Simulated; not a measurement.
## Run report: BNH3ClF2, geometry relaxation

BNH3ClF2, computed with UKS B3LYP-D4/def2-SVP.

It belongs to a series of runs on one base structure; here: end point B relaxed. Figures and captions count atoms from 1; the log counts them from 0 in places.

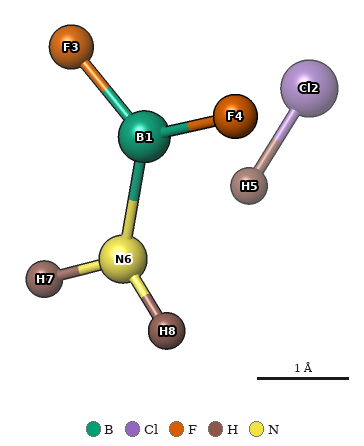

*The starting structure (ball-and-stick view, seen at a tilt; atoms are numbered from 1 in the order of the input).*

Bond lengths as drawn: B–F 1.32 Å, B–N 1.48 Å, Cl–H 1.31 Å and H–N 1.01 Å.

Input
```yaml
crystal:
  periodic: [false, false, false]
  atoms:
    - { symbol: B, position_ang: [-0.546216, 0.728444, -0.129708] }
    - { symbol: Cl, position_ang: [1.502012, -0.906463, -1.903018] }
    - { symbol: F, position_ang: [-1.539872, 0.45591, -0.960836] }
    - { symbol: F, position_ang: [0.150403, 1.842985, -0.287531] }
    - { symbol: H, position_ang: [1.151665, -1.086408, -0.650013] }
    - { symbol: "N", position_ang: [-0.230321, -0.194757, 0.978813] }
    - { symbol: H, position_ang: [-0.873956, -0.937139, 1.224743] }
    - { symbol: H, position_ang: [0.386185, 0.097329, 1.727448] }
magnetization:
  spin_polarized: true
basis:
  gaussian: { orbitals: def2-SVP }
hamiltonian:
  xc: b3lyp
  dispersion: d4
relax:
  f_tol: 0.03
  max_steps: 50
```

Launched with:
```bash
dft run input.yaml --threads 2 --pin off --max-ram 3072MiB --backend cpu --events-out ev --progress --plain --runs-dir out
```

What the program printed
```
The last accepted step is kept in [file] (removed where the run ends without a failure and the disk answers)
Engine: dft, x86_64-unknown-linux-gnu
Functional definition: B3LYP
  parameter a0 = 0.2
  parameter ax = 0.72
  parameter ac = 0.81
  exchange = (1 - a0 - ax)*slater_x + ax*b88_x + a0*exact_x
  correlation = (1 - ac)*vwn_rpa_c + ac*lyp_c
937 factors; integrals over basis functions are off by at most 2.1e-4 eV
mean field evaluation 1: about -20160.8894 eV, gradient 4.1e1 eV
mean field evaluation 2: about -20154.4863 eV, gradient 5.6e1 eV
mean field evaluation 4: about -20166.9787 eV, gradient 2.2e0 eV
mean field evaluation 8: about -20167.0414 eV, gradient 2.7e-2 eV
mean field -20167.04138039 eV, -741.1251010176 hartree, gradient 1.0e-5 eV, S^2 0.000000; 0 other end points of the search recorded, 0 dependent functions left out
the calculation of the forces begins
reference -20167.04159715 eV, -741.1251089833 hartree; 25, 25 occupied and 64, 64 virtual orbitals, 937 factors
relax step   1: F+E_penalty+E_count = -20167.25202268 eV  Δ(F+E_penalty+E_count) = +0.000e0 eV  max|allowed force component| = 1.763e0 eV/Å  Δτ_max = 0.0000 Å  (28 SCF iters, accepted)
these checks for a lower state are left out or cut short: starts, cluster_reference, orbital_swaps, neighbouring_geometries, increment
937 factors; integrals over basis functions are off by at most 2.2e-4 eV
mean field evaluation 16: about -20166.6981 eV, gradient 6.9e0 eV
mean field -20167.10594851 eV, -741.1274738525 hartree, gradient 2.3e-5 eV, S^2 0.000000; 0 other end points of the search recorded, 0 dependent functions left out
the calculation of the forces begins
reference -20167.10616452 eV, -741.1274817904 hartree; 25, 25 occupied and 64, 64 virtual orbitals, 937 factors
relax step   2: F+E_penalty+E_count = -20167.31095608 eV  Δ(F+E_penalty+E_count) = -5.893e-2 eV  max|allowed force component| = 1.192e0 eV/Å  Δτ_max = 0.1943 Å  (29 SCF iters, accepted)
these checks for a lower state are left out or cut short: starts, cluster_reference, orbital_swaps, neighbouring_geometries, increment
937 factors; integrals over basis functions are off by at most 2.2e-4 eV
mean field -20167.14455849 eV, -741.1288927429 hartree, gradient 9.5e-6 eV, S^2 0.000000; 0 other end points of the search recorded, 0 dependent functions left out
the calculation of the forces begins
reference -20167.14476984 eV, -741.1289005100 hartree; 25, 25 occupied and 64, 64 virtual orbitals, 937 factors
relax step   3: F+E_penalty+E_count = -20167.35456764 eV  Δ(F+E_penalty+E_count) = -4.361e-2 eV  max|allowed force component| = 3.905e-1 eV/Å  Δτ_max = 0.1921 Å  (29 SCF iters, accepted)
these checks for a lower state are left out or cut short: starts, cluster_reference, orbital_swaps, neighbouring_geometries, increment
937 factors; integrals over basis functions are off by at most 2.2e-4 eV
mean field evaluation 32: about -20167.1702 eV, gradient 2.5e-1 eV
mean field -20167.17088191 eV, -741.1298601107 hartree, gradient 1.1e-5 eV, S^2 0.000000; 0 other end points of the search recorded, 0 dependent functions left out
the calculation of the forces begins
reference -20167.17109576 eV, -741.1298679695 hartree; 25, 25 occupied and 64, 64 virtual orbitals, 937 factors
relax step   4: F+E_penalty+E_count = -20167.37028289 eV  Δ(F+E_penalty+E_count) = -1.572e-2 eV  max|allowed force component| = 5.159e-1 eV/Å  Δτ_max = 0.1952 Å  (30 SCF iters, accepted)
these checks for a lower state are left out or cut short: starts, cluster_reference, orbital_swaps, neighbouring_geometries, increment
937 factors; integrals over basis functions are off by at most 2.2e-4 eV
mean field -20167.17971305 eV, -741.1301846492 hartree, gradient 7.0e-6 eV, S^2 0.000000; 0 other end points of the search recorded, 0 dependent functions left out
the calculation of the forces begins
reference -20167.17992661 eV, -741.1301924974 hartree; 25, 25 occupied and 64, 64 virtual orbitals, 937 factors
relax step   5: F+E_penalty+E_count = -20167.38065581 eV  Δ(F+E_penalty+E_count) = -1.037e-2 eV  max|allowed force component| = 1.830e-1 eV/Å  Δτ_max = 0.0276 Å  (32 SCF iters, accepted)
these checks for a lower state are left out or cut short: starts, cluster_reference, orbital_swaps, neighbouring_geometries, increment
937 factors; integrals over basis functions are off by at most 2.1e-4 eV
mean field -20167.18056073 eV, -741.1302158010 hartree, gradient 7.4e-6 eV, S^2 0.000000; 0 other end points of the search recorded, 0 dependent functions left out
the calculation of the forces begins
reference -20167.18077437 eV, -741.1302236520 hartree; 25, 25 occupied and 64, 64 virtual orbitals, 937 factors
relax step   6: F+E_penalty+E_count = -20167.38184316 eV  Δ(F+E_penalty+E_count) = -1.187e-3 eV  max|allowed force component| = 1.407e-1 eV/Å  Δτ_max = 0.0328 Å  (31 SCF iters, accepted)
these checks for a lower state are left out or cut short: starts, cluster_reference, orbital_swaps, neighbouring_geometries, increment
937 factors; integrals over basis functions are off by at most 2.1e-4 eV
mean field -20167.18254533 eV, -741.1302887334 hartree, gradient 6.9e-6 eV, S^2 0.000000; 0 other end points of the search recorded, 0 dependent functions left out
the calculation of the forces begins
reference -20167.18275928 eV, -741.1302965963 hartree; 25, 25 occupied and 64, 64 virtual orbitals, 937 factors
relax step   7: F+E_penalty+E_count = -20167.38263037 eV  Δ(F+E_penalty+E_count) = -7.872e-4 eV  max|allowed force component| = 4.711e-2 eV/Å  Δτ_max = 0.0216 Å  (31 SCF iters, accepted)
these checks for a lower state are left out or cut short: starts, cluster_reference, orbital_swaps, neighbouring_geometries, increment
937 factors; integrals over basis functions are off by at most 2.2e-4 eV
mean field evaluation 64: about -20167.1835 eV, gradient 6.9e-6 eV
mean field -20167.18345633 eV, -741.1303222121 hartree, gradient 6.9e-6 eV, S^2 0.000000; 0 other end points of the search recorded, 0 dependent functions left out
the calculation of the forces begins
reference -20167.18367029 eV, -741.1303300750 hartree; 25, 25 occupied and 64, 64 virtual orbitals, 937 factors
relax step   8: F+E_penalty+E_count = -20167.38276385 eV  Δ(F+E_penalty+E_count) = -1.335e-4 eV  max|allowed force component| = 1.989e-2 eV/Å  Δτ_max = 0.0213 Å  (32 SCF iters, accepted)
```

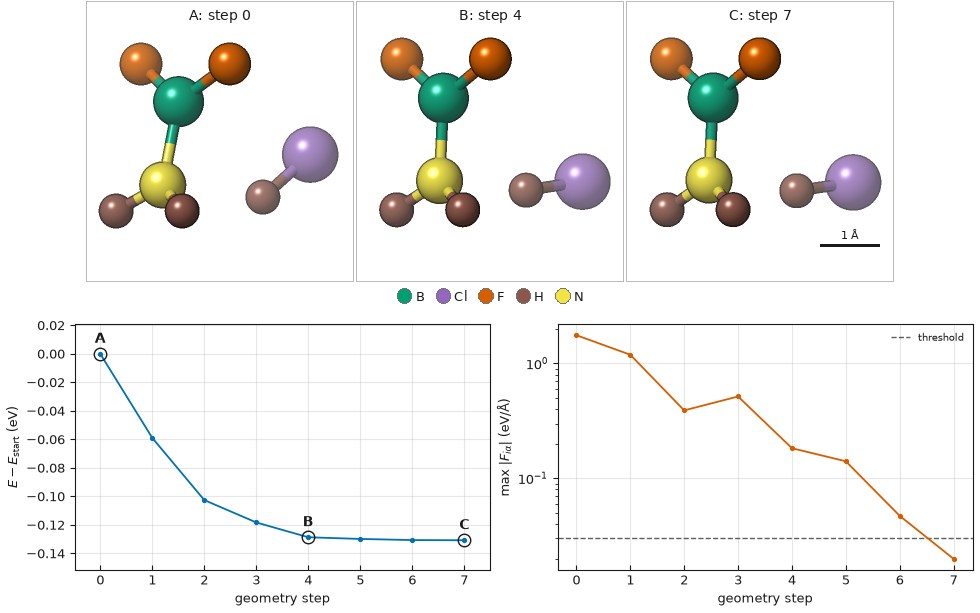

*Frames of the relaxation (ball-and-stick view, seen at a tilt) above the curves, on which the letters mark them (the first geometry is step 0 here and step 1 in the log).*

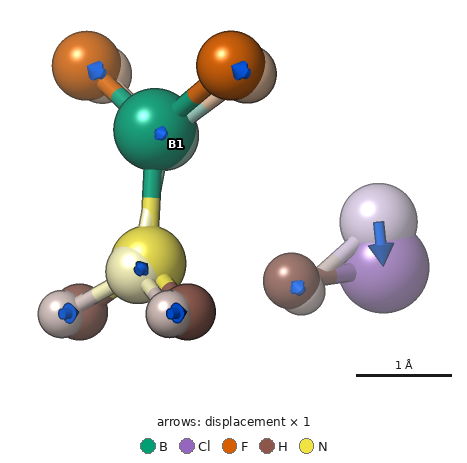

*Start (faint) and end (solid) with the displacements as blue arrows, at true length (ball-and-stick view, seen at a tilt). The two geometries are laid on each other by the best rigid fit.*

Over 7 geometry steps the energy falls by 0.131 eV. Largest force component: 1.8 eV/Å at the start, 0.02 eV/Å at the end. Cl2 moves most after the best rigid fit: 0.48 Å. By element the largest moves are Cl 0.48 Å, H 0.25 Å, F 0.24 Å, N 0.17 Å, B 0.14 Å. Distances before and after: B1–N6 1.477 → 1.412 Å, Cl2–H5 1.313 → 1.306 Å. (Atoms are counted from 1 in the order of the input.)

```
937 factors; integrals over basis functions are off by at most 2.2e-4 eV
mean field -20167.18345633 eV, -741.1303222121 hartree, gradient 6.9e-6 eV, S^2 0.000000; 1 other end points of the search recorded, 0 dependent functions left out
the calculation of the forces begins
reference -20167.18367029 eV, -741.1303300750 hartree; 25, 25 occupied and 64, 64 virtual orbitals, 937 factors
Total energy: -20167.38297781 eV, -741.1376544915 hartree
Atom 0 at    -0.640123     0.814818    -0.072028 Å, force     0.000484    -0.008045     0.015303 eV/Å
Atom 1 at     1.716016    -1.277662    -1.674068 Å, force    -0.005100     0.002969     0.006653 eV/Å
Atom 2 at    -1.696404     0.594329    -0.842806 Å, force     0.009297     0.003229     0.001801 eV/Å
Atom 3 at    -0.010814     1.977829    -0.171080 Å, force    -0.004474    -0.008104    -0.003631 eV/Å
Atom 4 at     1.032778    -0.963846    -0.606335 Å, force     0.005795    -0.004469    -0.005313 eV/Å
Atom 5 at    -0.180831    -0.178329     0.820862 Å, force    -0.011632     0.019889    -0.012105 eV/Å
Atom 6 at    -0.739684    -1.000114     1.021839 Å, force     0.005687    -0.000462    -0.000155 eV/Å
Atom 7 at     0.518962     0.032876     1.523514 Å, force    -0.000057    -0.005007    -0.002553 eV/Å
Dipole moment:    -0.147956    -0.180676     0.743247 e Å
```

Trajectory as extended XYZ (Å, eV, eV/Å), 8 frames, from step=1 to step=8
```
8
Properties=species:S:1:pos:R:3:forces:R:3 step=1 energy=-20167.25202
B    -0.5462    0.7284   -0.1297    0.3647  -1.2481   1.6542
Cl    1.5020   -0.9065   -1.9030   -0.0462  -0.1374   0.4006
F    -1.5399    0.4559   -0.9608    0.0385   0.0121   0.0375
F     0.1504    1.8430   -0.2875   -0.0307  -0.0446   0.0105
H     1.1517   -1.0864   -0.6500    0.0398   0.1244  -0.3583
N    -0.2303   -0.1948    0.9788   -0.3707   1.3072  -1.7631
H    -0.8740   -0.9371    1.2247   -0.0031  -0.0112   0.0072
H     0.3862    0.0973    1.7274    0.0078  -0.0024   0.0114
8
Properties=species:S:1:pos:R:3:forces:R:3 step=2 energy=-20167.31096
B    -0.5780    0.7491   -0.0924    0.3729  -0.7258   0.5593
Cl    1.6132   -1.0607   -1.8629   -0.5452   0.0852   1.1921
F    -1.5723    0.4782   -0.9229   -0.0736   0.0800   0.0316
F     0.1168    1.8645   -0.2499   -0.0787   0.0759   0.0299
H     1.0415   -0.9582   -0.6399    0.5161  -0.1079  -1.0720
N    -0.2086   -0.1962    0.9274   -0.2523   0.6666  -0.7414
H    -0.8357   -0.9550    1.1693    0.0291  -0.0380   0.0000
H     0.4230    0.0782    1.6713    0.0318  -0.0359   0.0005
8
Properties=species:S:1:pos:R:3:forces:R:3 step=3 energy=-20167.35457
B    -0.5977    0.7837   -0.1144   -0.1201   0.0377   0.2243
Cl    1.5957   -1.1265   -1.6834   -0.0363  -0.0646   0.2238
F    -1.6634    0.5676   -0.8779    0.2099  -0.0192   0.0721
F     0.0254    1.9537   -0.2050   -0.0333  -0.2188  -0.0246
H     1.0230   -1.0048   -0.4974    0.1145   0.0502  -0.3905
N    -0.1549   -0.2044    0.8096   -0.1039   0.1515  -0.0509
H    -0.7438   -1.0015    1.0332    0.0304   0.0689  -0.0086
H     0.5156    0.0321    1.5353   -0.0611  -0.0057  -0.0456
8
Properties=species:S:1:pos:R:3:forces:R:3 step=4 energy=-20167.37028
B    -0.6352    0.8097   -0.0739    0.0869  -0.1397   0.0696
Cl    1.7199   -1.2772   -1.6851   -0.3558   0.1832   0.5159
F    -1.6884    0.5862   -0.8502    0.0842   0.0198   0.0904
F    -0.0010    1.9711   -0.1778   -0.0646  -0.1024   0.0312
H     1.0106   -0.9344   -0.6110    0.3546  -0.2012  -0.4760
N    -0.1699   -0.1918    0.8213   -0.1374   0.2478  -0.1655
H    -0.7474   -0.9984    1.0374    0.0432   0.0183  -0.0220
H     0.5113    0.0346    1.5392   -0.0110  -0.0257  -0.0438
8
Properties=species:S:1:pos:R:3:forces:R:3 step=5 energy=-20167.38066
B    -0.6354    0.8104   -0.0749    0.0933  -0.1307   0.0350
Cl    1.7017   -1.2615   -1.6714    0.0287  -0.0117  -0.0482
F    -1.6884    0.5870   -0.8499    0.0312   0.0193   0.0533
F    -0.0019    1.9712   -0.1779   -0.0433  -0.0418   0.0238
H     1.0207   -0.9516   -0.6015   -0.0087  -0.0082   0.0389
N    -0.1688   -0.1904    0.8154   -0.1258   0.1830  -0.0616
H    -0.7434   -0.9992    1.0292    0.0353   0.0138  -0.0113
H     0.5153    0.0338    1.5309   -0.0108  -0.0238  -0.0299
8
Properties=species:S:1:pos:R:3:forces:R:3 step=6 energy=-20167.38184
B    -0.6278    0.8036   -0.0798   -0.0292  -0.0144   0.1030
Cl    1.6918   -1.2436   -1.6832    0.0381  -0.0180  -0.0586
F    -1.6790    0.5790   -0.8567    0.0287   0.0001  -0.0041
F     0.0074    1.9631   -0.1848   -0.0009  -0.0242  -0.0158
H     1.0236   -0.9547   -0.6026   -0.0255   0.0042   0.0555
N    -0.1886   -0.1772    0.8381   -0.0100   0.0806  -0.1407
H    -0.7429   -1.0015    1.0337   -0.0344  -0.0420   0.0171
H     0.5153    0.0311    1.5352    0.0333   0.0137   0.0438
8
Properties=species:S:1:pos:R:3:forces:R:3 step=7 energy=-20167.38263
B    -0.6377    0.8124   -0.0731    0.0328  -0.0417   0.0036
Cl    1.7048   -1.2608   -1.6807   -0.0028  -0.0021   0.0115
F    -1.6895    0.5886   -0.8491    0.0032   0.0108   0.0139
F    -0.0036    1.9723   -0.1772   -0.0160  -0.0050   0.0063
H     1.0331   -0.9672   -0.5999    0.0042   0.0025  -0.0159
N    -0.1832   -0.1781    0.8262   -0.0219   0.0471  -0.0422
H    -0.7413   -1.0001    1.0260   -0.0078  -0.0125   0.0083
H     0.5173    0.0328    1.5277    0.0082   0.0009   0.0145
8
Properties=species:S:1:pos:R:3:forces:R:3 step=8 energy=-20167.38276
B    -0.6401    0.8148   -0.0720    0.0005  -0.0080   0.0153
Cl    1.7160   -1.2777   -1.6741   -0.0051   0.0030   0.0067
F    -1.6964    0.5943   -0.8428    0.0093   0.0032   0.0018
F    -0.0108    1.9778   -0.1711   -0.0045  -0.0081  -0.0036
H     1.0328   -0.9638   -0.6063    0.0058  -0.0045  -0.0053
N    -0.1808   -0.1783    0.8209   -0.0116   0.0199  -0.0121
H    -0.7397   -1.0001    1.0218    0.0057  -0.0005  -0.0002
H     0.5190    0.0329    1.5235   -0.0001  -0.0050  -0.0026
```

Summary

| quantity | value |
| --- | --- |
| outcome | converged |
| total energy | −20167.3830 eV |
| mean-field energy | −20167.1837 eV |
| largest force (length of the vector) at the end | 0.026 eV/Å |
| hardware | 2 threads of Intel Xeon (Sapphire Rapids), 16 GiB of memory available, shared host |
| wall time | 18 s (CPU time 35 s) |
| peak memory | 0.26 GiB |
